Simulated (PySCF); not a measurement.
# C2H3F3OSi: NMR shifts, electronic excitations and K edges in gas and solvents

Aim: compute the NMR shifts, electronic excitations and K edges of C2H3F3OSi (`O=C([SiH3])C(F)(F)F`), and see what a dielectric continuum does where one was used.

Programs: PySCF 2.14.0, with density-fitted response routines of our own. Each step states its level of theory. These are calculated values for one molecule, in the gas phase or a continuum, unless marked as measured. Atoms are numbered from 0 throughout.

## (1) The starting structure

10 atoms, charge 0, multiplicity 1; geometry from: GFN2-xTB. The atoms were then displaced at random by about 0.01 Å, so the start is not that level's minimum.

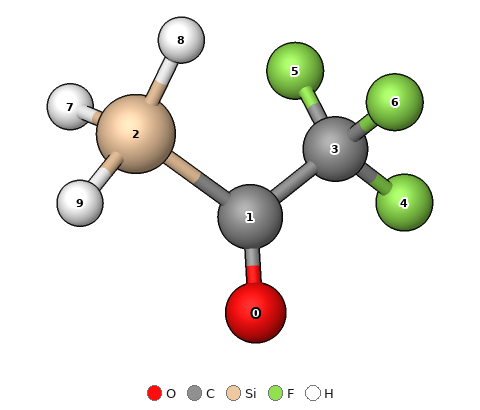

As it starts; oxygen red, carbon grey, silicon light orange, fluorine green, hydrogen white, atoms numbered.

## (2) Geometry optimisation at PBE0-D3(BJ)/def2-SVP

The job: settings as JSON, then the geometry in Å.

```
{"job": {"xc": "PBE0", "basis": "def2-SVP", "d3": "d3bj", "grid": 1, "shake": 0.01, "kind": "geom"}, "charge": 0, "multiplicity": 1}
O     -0.194610    -1.977150    -0.383960
C     -0.123380    -0.785490    -0.152470
Si     1.453290     0.289560    -0.320100
C     -1.313280     0.017510     0.341440
F     -2.353080    -0.730860     0.798670
F     -0.983240     0.865400     1.323770
F     -1.818010     0.774960    -0.652290
H      1.991400     0.422300     1.048790
H      1.042820     1.576760    -0.846720
H      2.348530    -0.473910    -1.178200
```

Command:

```bash
> OMP_NUM_THREADS=1 python probes_run.py task.json out
```

This one command runs all jobs of the session in turn.

Standard output:

```text
step   0  E = -741.22870957  max force = 0.061144
step   1  E = -741.23436577  max force = 0.012612
step   2  E = -741.23495399  max force = 0.004671
step   3  E = -741.23513337  max force = 0.001267
step   4  E = -741.23516681  max force = 0.000833
step   5  E = -741.23519829  max force = 0.001656
step   6  E = -741.23522456  max force = 0.001908
step   7  E = -741.23524836  max force = 0.000549
step   8  E = -741.23526469  max force = 0.000803
step   9  E = -741.23528681  max force = 0.001556
step  10  E = -741.23533278  max force = 0.001762
step  11  E = -741.23537404  max force = 0.001045
step  12  E = -741.23539895  max force = 0.000305
step  13  E = -741.23541044  max force = 0.000551
step  14  E = -741.23542581  max force = 0.001118
step  15  E = -741.23544284  max force = 0.001306
step  16  E = -741.23544913  max force = 0.000576
step  17  E = -741.23545376  max force = 0.000148
optimisation converged
```

It took 74 s on 1 thread of AMD EPYC 7B13, shared host; peak memory 0.51 GiB.

Along the way:

| step | energy from step 0 (eV) | largest force component (eV/Å) |
| --- | --- | --- |
| 0 | 0.0000 | 3.1442 |
| 1 | -0.1539 | 0.6485 |
| 2 | -0.1699 | 0.2402 |
| 3 | -0.1748 | 0.0652 |
| 4 | -0.1757 | 0.0428 |
| 5 | -0.1766 | 0.0852 |
| 6 | -0.1773 | 0.0981 |
| 7 | -0.1779 | 0.0282 |
| 8 | -0.1784 | 0.0413 |
| 9 | -0.1790 | 0.0800 |
| 10 | -0.1802 | 0.0906 |
| 11 | -0.1813 | 0.0537 |
| 12 | -0.1820 | 0.0157 |
| 13 | -0.1823 | 0.0283 |
| 14 | -0.1828 | 0.0575 |
| 15 | -0.1832 | 0.0672 |
| 16 | -0.1834 | 0.0296 |
| 17 | -0.1835 | 0.0076 |

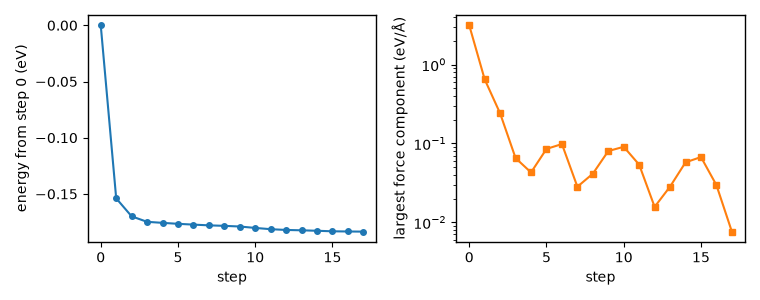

Energy and force, step by step.

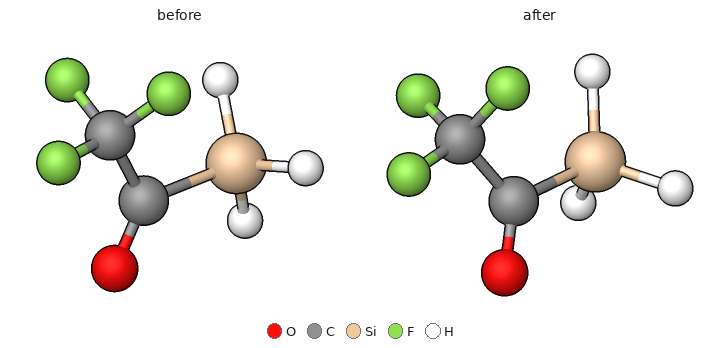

Before and after, at one scale.

Close pairs (by a distance rule), those that changed most:

| bond | before (Å) | after (Å) | change (Å) |
| --- | --- | --- | --- |
| C3–F4 | 1.360 | 1.318 | -0.043 |
| Si2–H8 | 1.450 | 1.489 | +0.039 |
| Si2–H9 | 1.456 | 1.489 | +0.033 |
| C1–Si2 | 1.916 | 1.943 | +0.028 |
| C1–C3 | 1.518 | 1.542 | +0.024 |
| O0–C1 | 1.216 | 1.201 | -0.015 |
| Si2–H7 | 1.477 | 1.489 | +0.013 |
| C3–F6 | 1.348 | 1.335 | -0.012 |

The end geometry stands in the next job.

| at the end point | value |
| --- | --- |
| point group (found at 0.08 Å tolerance) | C1 |
| rotational constants (GHz, main isotopes) | 3.282, 1.621, 1.362 |
| dipole moment (D) | 1.99 |

## (3) Shielding tensors: PBE0/pcSseg-1 in acetone

The job: settings as JSON, then the geometry in Å.

```
{"job": {"kind": "nmr", "xc": "PBE0", "basis": "pcSseg-1", "solvent": "acetone", "pop": true}, "charge": 0, "multiplicity": 1}
O      0.033692    -1.915854     0.269123
C     -0.067747    -0.729010     0.115566
Si     1.469222     0.359885    -0.363162
C     -1.438302    -0.048454     0.306554
F     -2.379322    -0.900875     0.659110
F     -1.329983     0.893933     1.246744
F     -1.793035     0.547217    -0.834666
H      2.435223     0.227936     0.762695
H      1.092946     1.784322    -0.576559
H      2.027917    -0.239638    -1.606096
```

With the program's defaults for keys left out, this is: GIAO PBE0/pcSseg-1 NMR shielding, non-relativistic, IEF-PCM acetone.

Standard output:

```text
coarse grid: 10000 points
cycle   1  E = -741.3399904810  dE =  1.059e+00  |g| = 1.098e+00  |ddm| = 2.845e+00
cycle   2  E = -740.7579808838  dE =  5.820e-01  |g| = 2.122e+00  |ddm| = 1.973e+00
cycle   3  E = -741.5457663642  dE = -7.878e-01  |g| = 2.256e-01  |ddm| = 1.483e+00
cycle   4  E = -741.5530215102  dE = -7.255e-03  |g| = 1.047e-01  |ddm| = 1.701e-01
cycle   5  E = -741.5547756957  dE = -1.754e-03  |g| = 1.201e-02  |ddm| = 6.090e-02
cycle   6  E = -741.5548012023  dE = -2.551e-05  |g| = 4.226e-03  |ddm| = 1.018e-02
cycle   7  E = -741.5548046635  dE = -3.461e-06  |g| = 1.059e-03  |ddm| = 3.986e-03
final grid: 96480 points
cycle   8  E = -741.6235981792  dE = -1.548e-05  |g| = 1.094e-02  |ddm| = 1.828e-02
cycle   9  E = -741.6235348497  dE =  6.333e-05  |g| = 2.173e-02  |ddm| = 1.832e-02
cycle  10  E = -741.6236192570  dE = -8.441e-05  |g| = 8.960e-04  |ddm| = 1.252e-02
cycle  11  E = -741.6236193733  dE = -1.164e-07  |g| = 2.554e-04  |ddm| = 5.785e-04
cycle  12  E = -741.6236193825  dE = -9.163e-09  |g| = 3.447e-05  |ddm| = 1.412e-04
cycle  13  E = -741.6236193826  dE = -1.428e-10  |g| = 1.570e-05  |ddm| = 3.511e-05
converged SCF energy = -741.6236193826

GIAO shielding tensors (ppm)
atom      isotropic    diamagn.    paramagn.     s11        s22        s33       span
  0 O     -469.991     398.198    -868.189  -1305.445   -494.391    389.865   1695.310
  1 C      -43.709     253.263    -296.972   -156.605    -55.542     81.019    237.624
  2 Si     431.857     879.254    -447.398    411.335    429.706    454.529     43.194
  3 C       65.453     245.025    -179.572     46.329     59.194     90.835     44.506
  4 F      292.403     468.904    -176.501    219.183    307.926    350.101    130.918
  5 F      267.928     473.840    -205.912    186.008    275.594    342.181    156.172
  6 F      267.648     473.718    -206.070    186.487    275.751    340.707    154.220
  7 H       27.033      27.830      -0.797     24.602     24.955     31.542      6.939
  8 H       26.753      28.183      -1.430     23.531     26.602     30.124      6.593
  9 H       27.075      27.852      -0.777     24.473     25.111     31.641      7.168
```

Wall time 12 s (1 thread of AMD EPYC 7B13, shared host); peak memory 0.76 GiB.

The references, computed at this level on geometries of the same kind, shield at (ppm): 1H TMS 31.24, 13C TMS 185.4, 29Si TMS 351.8, 19F CFCl3 180.4, 17O H2O 342.8. Their shielding less the atom's gives the shift. The references are single molecules in the same continuum, so shifts against H2O, NH3, PH3, H3PO4 or CFCl3 are not on the usual liquid scales and can be off by tens of ppm. Atoms listed in one row are averaged.

| atoms | environment | σ (ppm) | δ (ppm) |
| --- | --- | --- | --- |
| C1 | carbonyl carbon | -43.7 | 229.1 |
| C3 | CF3 carbon | 65.5 | 120.0 |
| H7, H8, H9 | hydrogen on a silicon bonded to C | 26.95 | 4.29 |
| O0 | carbonyl oxygen | -470.0 | 812.8 |
| Si2 | silicon bonded to C, 3 H | 431.9 | -80.1 |
| F4, F5, F6 | fluorine of a CF3 group | 276.0 | -95.6 |

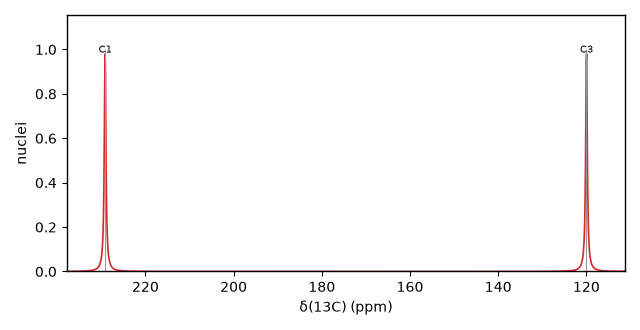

13C lines at the computed shifts, without couplings. Lines are broadened to a width of 0.44 ppm (Lorentzian).

The run also stored atomic charges by several schemes (e):

| atoms | Mulliken | IAO | Hirshfeld | ESP fit |
| --- | --- | --- | --- | --- |
| O0 | -0.33 | -0.35 | -0.21 | -0.40 |
| C1 | -0.05 | 0.11 | 0.07 | 0.25 |
| Si2 | 0.50 | 0.53 | 0.32 | 0.27 |
| C3 | 0.82 | 0.77 | 0.25 | 0.72 |
| F4, F5, F6 | -0.26 | -0.27 | -0.08 | -0.23 |

Hirshfeld charges:

| atom | value (e) |
| --- | --- |
| O0 | -0.21 |
| C1 | 0.07 |
| Si2 | 0.32 |
| C3 | 0.25 |
| F4 | -0.08 |
| F5 | -0.08 |
| F6 | -0.08 |
| H7 | -0.05 |
| H8 | -0.06 |
| H9 | -0.05 |

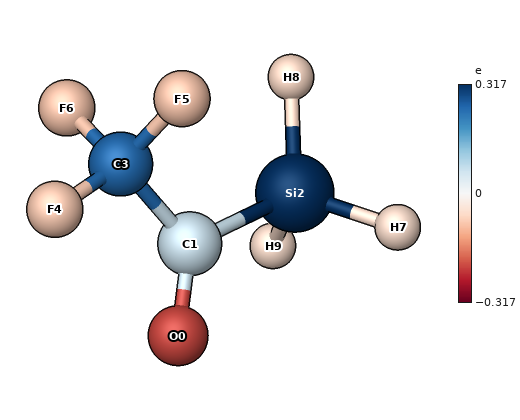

Hirshfeld charges, as colours on the atoms.

Mayer bond orders: O0–C1 1.98, C1–Si2 0.78, C1–C3 0.86, C3–F4 1.04, C3–F5 0.99, C3–F6 0.99.

## (4) Shielding tensors: PBE0/pcSseg-1 in tetrahydrofuran

Same as in step 3 but for these lines:

```diff
@@ -1,2 +1,2 @@
-{"job": {"kind": "nmr", "xc": "PBE0", "basis": "pcSseg-1", "solvent": "acetone", "pop": true}, "charge": 0, "multiplicity": 1}
+{"job": {"kind": "nmr", "xc": "PBE0", "basis": "pcSseg-1", "solvent": "tetrahydrofuran", "pop": false}, "charge": 0, "multiplicity": 1}
 O      0.033692    -1.915854     0.269123
```

Method: GIAO PBE0/pcSseg-1 NMR shielding, non-relativistic, IEF-PCM tetrahydrofuran.

Standard output:

```text
coarse grid: 10000 points
cycle   1  E = -741.3379126682  dE =  1.061e+00  |g| = 1.102e+00  |ddm| = 2.845e+00
cycle   2  E = -740.7386513042  dE =  5.993e-01  |g| = 2.144e+00  |ddm| = 2.016e+00
cycle   3  E = -741.5447025080  dE = -8.061e-01  |g| = 2.312e-01  |ddm| = 1.525e+00
cycle   4  E = -741.5523468929  dE = -7.644e-03  |g| = 1.068e-01  |ddm| = 1.758e-01
cycle   5  E = -741.5541728600  dE = -1.826e-03  |g| = 1.228e-02  |ddm| = 6.244e-02
cycle   6  E = -741.5541995839  dE = -2.672e-05  |g| = 4.335e-03  |ddm| = 1.037e-02
cycle   7  E = -741.5542032417  dE = -3.658e-06  |g| = 1.098e-03  |ddm| = 4.150e-03
final grid: 96480 points
cycle   8  E = -741.6229952690  dE = -1.511e-05  |g| = 1.104e-02  |ddm| = 1.833e-02
cycle   9  E = -741.6229293709  dE =  6.590e-05  |g| = 2.208e-02  |ddm| = 1.868e-02
cycle  10  E = -741.6230167518  dE = -8.738e-05  |g| = 9.247e-04  |ddm| = 1.285e-02
cycle  11  E = -741.6230168772  dE = -1.253e-07  |g| = 2.534e-04  |ddm| = 6.004e-04
cycle  12  E = -741.6230168861  dE = -8.978e-09  |g| = 3.496e-05  |ddm| = 1.400e-04
cycle  13  E = -741.6230168863  dE = -1.455e-10  |g| = 1.636e-05  |ddm| = 3.591e-05
converged SCF energy = -741.6230168863

GIAO shielding tensors (ppm)
atom      isotropic    diamagn.    paramagn.     s11        s22        s33       span
  0 O     -476.026     398.040    -874.065  -1318.434   -499.143    389.500   1707.934
  1 C      -43.150     253.266    -296.416   -155.135    -55.191     80.876    236.010
  2 Si     432.329     879.272    -446.943    411.832    430.272    454.884     43.052
  3 C       65.483     245.040    -179.557     46.317     59.181     90.950     44.634
  4 F      291.941     468.855    -176.915    218.765    307.339    349.717    130.952
  5 F      267.986     473.830    -205.845    186.063    275.725    342.168    156.105
  6 F      267.699     473.709    -206.009    186.540    275.874    340.684    154.145
  7 H       27.044      27.850      -0.806     24.618     24.964     31.551      6.932
  8 H       26.763      28.203      -1.440     23.547     26.612     30.132      6.585
  9 H       27.085      27.870      -0.785     24.487     25.117     31.650      7.163
```

It took 9.2 s on 1 thread of AMD EPYC 7B13, shared host; peak memory 0.79 GiB.

In short: δ C1 228.4, C3 119.8, O0 817.8, Si2 -80.5, H7 4.28 ppm (means over like atoms).

## (5) TDDFT and polarisability: PBE0/def2-SVPD

Same as in step 4 but for these lines:

```diff
@@ -1,2 +1,2 @@
-{"job": {"kind": "nmr", "xc": "PBE0", "basis": "pcSseg-1", "solvent": "tetrahydrofuran", "pop": false}, "charge": 0, "multiplicity": 1}
+{"job": {"kind": "uv", "xc": "PBE0", "basis": "def2-SVPD", "dynamic": true, "nstates": 6, "ntriplets": 0}, "charge": 0, "multiplicity": 1}
 O      0.033692    -1.915854     0.269123
```

Level: TDDFT PBE0/def2-SVPD, vertical, gas phase, core orbitals frozen in the response.

Standard output:

```text
coarse grid: 10000 points
cycle   1  E = -740.9475301471  dE =  1.034e+00  |g| = 1.061e+00  |ddm| = 3.666e+00
cycle   2  E = -740.2347188219  dE =  7.128e-01  |g| = 2.221e+00  |ddm| = 3.045e+00
cycle   3  E = -741.1480000530  dE = -9.133e-01  |g| = 2.672e-01  |ddm| = 2.290e+00
cycle   4  E = -741.1592325837  dE = -1.123e-02  |g| = 1.131e-01  |ddm| = 3.165e-01
cycle   5  E = -741.1614341967  dE = -2.202e-03  |g| = 1.388e-02  |ddm| = 9.545e-02
cycle   6  E = -741.1614703274  dE = -3.613e-05  |g| = 4.798e-03  |ddm| = 1.934e-02
cycle   7  E = -741.1614749980  dE = -4.671e-06  |g| = 1.419e-03  |ddm| = 5.983e-03
final grid: 96480 points
cycle   8  E = -741.2612169029  dE = -6.795e-06  |g| = 1.114e-02  |ddm| = 5.268e-02
cycle   9  E = -741.2611363501  dE =  8.055e-05  |g| = 2.340e-02  |ddm| = 2.791e-02
cycle  10  E = -741.2612396958  dE = -1.033e-04  |g| = 1.351e-03  |ddm| = 1.967e-02
cycle  11  E = -741.2612400187  dE = -3.229e-07  |g| = 1.277e-04  |ddm| = 1.207e-03
cycle  12  E = -741.2612400214  dE = -2.649e-09  |g| = 4.935e-05  |ddm| = 2.719e-04
cycle  13  E = -741.2612400218  dE = -4.713e-10  |g| = 2.124e-05  |ddm| = 7.808e-05
converged SCF energy = -741.2612400218

Static polarisability (au): isotropic 57.888, principal 49.403 57.959 66.301

Singlet excitations
state   eV       nm        f      main configurations
  1   3.4075    363.9   0.00056   H->L 0.98
  2   6.7293    184.2   0.00640   H-2->L 0.98
  3   6.8376    181.3   0.00710   H-1->L 0.72, H->L+1 0.25
  4   7.1079    174.4   0.06044   H->L+1 0.66, H-1->L 0.20, H->L+3 0.10
  5   7.3637    168.4   0.02011   H->L+2 0.51, H->L+3 0.45
  6   7.7098    160.8   0.25025   H->L+2 0.44, H->L+3 0.39
```

It took 18 s on 1 thread of AMD EPYC 7B13, shared host; peak memory 0.74 GiB.

The orbitals next to the gap, with their largest atomic shares:

| orbital | eV | atoms |
| --- | --- | --- |
| HOMO−3 | -12.28 | O0 46 %, C1 24 %, F6 10 % |
| HOMO−2 | -10.49 | Si2 41 %, H8 30 %, H9 11 % |
| HOMO−1 | -10.45 | Si2 40 %, H7 24 %, H9 23 % |
| HOMO | -8.09 | O0 49 %, C1 17 %, Si2 12 % |
| LUMO | -2.48 | C1 39 %, O0 34 %, Si2 10 % |
| LUMO+1 | 0.09 | Si2 42 %, H7 11 %, H9 11 % |
| LUMO+2 | 0.39 | Si2 50 %, H9 13 %, H7 12 % |

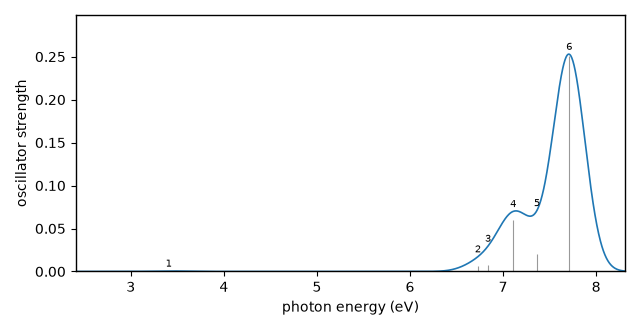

Absorption spectrum from the 6 singlet states computed; above the last one it falls off for lack of states. Lines are broadened to a width of 0.40 eV (Gaussian).

Ground-state properties from the same run:

| property | computed |
| --- | --- |
| dipole moment (D) | 2.28 |
| polarisability (Å³) | 8.58 |
| HOMO–LUMO gap (eV) | 5.61 |
| −ε(HOMO) (eV) | 8.09 |
| C6 with itself (au) | 1438 |

## (6) TDDFT and polarisability: PBE0/def2-SVPD in acetone

Same as in step 5 but for these lines:

```diff
@@ -1,2 +1,2 @@
-{"job": {"kind": "uv", "xc": "PBE0", "basis": "def2-SVPD", "dynamic": true, "nstates": 6, "ntriplets": 0}, "charge": 0, "multiplicity": 1}
+{"job": {"kind": "uv", "xc": "PBE0", "basis": "def2-SVPD", "solvent": "acetone", "nstates": 6, "ntriplets": 0}, "charge": 0, "multiplicity": 1}
 O      0.033692    -1.915854     0.269123
```

Level: TDDFT PBE0/def2-SVPD, vertical, IEF-PCM acetone (non-equilibrium linear response), core orbitals frozen in the response.

Standard output:

```text
coarse grid: 10000 points
cycle   1  E = -740.9623140381  dE =  1.019e+00  |g| = 1.038e+00  |ddm| = 3.668e+00
cycle   2  E = -740.3964010567  dE =  5.659e-01  |g| = 2.039e+00  |ddm| = 2.851e+00
cycle   3  E = -741.1565278489  dE = -7.601e-01  |g| = 2.215e-01  |ddm| = 2.015e+00
cycle   4  E = -741.1641365124  dE = -7.609e-03  |g| = 9.552e-02  |ddm| = 2.666e-01
cycle   5  E = -741.1656971552  dE = -1.561e-03  |g| = 1.155e-02  |ddm| = 8.260e-02
cycle   6  E = -741.1657209186  dE = -2.376e-05  |g| = 3.958e-03  |ddm| = 1.481e-02
cycle   7  E = -741.1657240566  dE = -3.138e-06  |g| = 1.059e-03  |ddm| = 4.804e-03
final grid: 96480 points
cycle   8  E = -741.2654715394  dE = -9.351e-06  |g| = 1.039e-02  |ddm| = 5.278e-02
cycle   9  E = -741.2654111805  dE =  6.036e-05  |g| = 2.072e-02  |ddm| = 2.587e-02
cycle  10  E = -741.2654915107  dE = -8.033e-05  |g| = 1.046e-03  |ddm| = 1.764e-02
cycle  11  E = -741.2654916944  dE = -1.836e-07  |g| = 1.257e-04  |ddm| = 9.161e-04
cycle  12  E = -741.2654916970  dE = -2.620e-09  |g| = 3.550e-05  |ddm| = 2.090e-04
cycle  13  E = -741.2654916972  dE = -2.156e-10  |g| = 1.684e-05  |ddm| = 5.529e-05
converged SCF energy = -741.2654916972

Static polarisability (au): isotropic 73.527, principal 63.965 74.259 82.357

Singlet excitations
state   eV       nm        f      main configurations
  1   3.4731    357.0   0.00071   H->L 0.99
  2   6.4912    191.0   0.00825   H-2->L 0.99
  3   6.6320    186.9   0.05256   H-1->L 0.95
  4   7.2301    171.5   0.04070   H->L+1 0.88, H->L+3 0.09
  5   7.6064    163.0   0.01232   H->L+3 0.54, H->L+2 0.37
  6   7.8529    157.9   0.31330   H->L+2 0.59, H->L+3 0.32
```

It took 14 s on 1 thread of AMD EPYC 7B13, shared host; peak memory 0.81 GiB.

In short: HOMO -8.03 eV, LUMO -2.36 eV; lowest singlet 3.47 eV.

## (7) Ultraviolet spectrum: PBE0/def2-SVPD in tetrahydrofuran

Same as in step 6 but for these lines:

```diff
@@ -1,2 +1,2 @@
-{"job": {"kind": "uv", "xc": "PBE0", "basis": "def2-SVPD", "solvent": "acetone", "nstates": 6, "ntriplets": 0}, "charge": 0, "multiplicity": 1}
+{"job": {"kind": "uv", "xc": "PBE0", "basis": "def2-SVPD", "solvent": "tetrahydrofuran", "nstates": 6, "ntriplets": 0}, "charge": 0, "multiplicity": 1}
 O      0.033692    -1.915854     0.269123
```

Level: TDDFT PBE0/def2-SVPD, vertical, IEF-PCM tetrahydrofuran (non-equilibrium linear response), core orbitals frozen in the response.

Standard output:

```text
coarse grid: 10000 points
cycle   1  E = -740.9603643447  dE =  1.021e+00  |g| = 1.041e+00  |ddm| = 3.668e+00
cycle   2  E = -740.3780555943  dE =  5.823e-01  |g| = 2.061e+00  |ddm| = 2.872e+00
cycle   3  E = -741.1555255903  dE = -7.775e-01  |g| = 2.262e-01  |ddm| = 2.045e+00
cycle   4  E = -741.1634668482  dE = -7.941e-03  |g| = 9.757e-02  |ddm| = 2.714e-01
cycle   5  E = -741.1650964098  dE = -1.630e-03  |g| = 1.175e-02  |ddm| = 8.416e-02
cycle   6  E = -741.1651211314  dE = -2.472e-05  |g| = 4.065e-03  |ddm| = 1.521e-02
cycle   7  E = -741.1651244519  dE = -3.321e-06  |g| = 1.098e-03  |ddm| = 4.958e-03
final grid: 96480 points
cycle   8  E = -741.2648712973  dE = -9.047e-06  |g| = 1.048e-02  |ddm| = 5.277e-02
cycle   9  E = -741.2648086945  dE =  6.260e-05  |g| = 2.104e-02  |ddm| = 2.612e-02
cycle  10  E = -741.2648916044  dE = -8.291e-05  |g| = 1.074e-03  |ddm| = 1.788e-02
cycle  11  E = -741.2648917986  dE = -1.942e-07  |g| = 1.245e-04  |ddm| = 9.379e-04
cycle  12  E = -741.2648918012  dE = -2.557e-09  |g| = 3.645e-05  |ddm| = 2.118e-04
cycle  13  E = -741.2648918014  dE = -2.258e-10  |g| = 1.735e-05  |ddm| = 5.645e-05
converged SCF energy = -741.2648918014

Static polarisability (au): isotropic 71.033, principal 61.436 71.775 79.888

Singlet excitations
state   eV       nm        f      main configurations
  1   3.4614    358.2   0.00073   H->L 0.99
  2   6.5186    190.2   0.00856   H-2->L 0.99
  3   6.6557    186.3   0.05118   H-1->L 0.94
  4   7.2102    172.0   0.04752   H->L+1 0.88, H->L+3 0.09
  5   7.5730    163.7   0.01462   H->L+3 0.51, H->L+2 0.40
  6   7.8232    158.5   0.31240   H->L+2 0.56, H->L+3 0.34
```

Wall time 14 s (1 thread of AMD EPYC 7B13, shared host); peak memory 0.81 GiB.

In short: HOMO -8.03 eV, LUMO -2.37 eV; lowest singlet 3.46 eV.

[end of part 1 of 2]
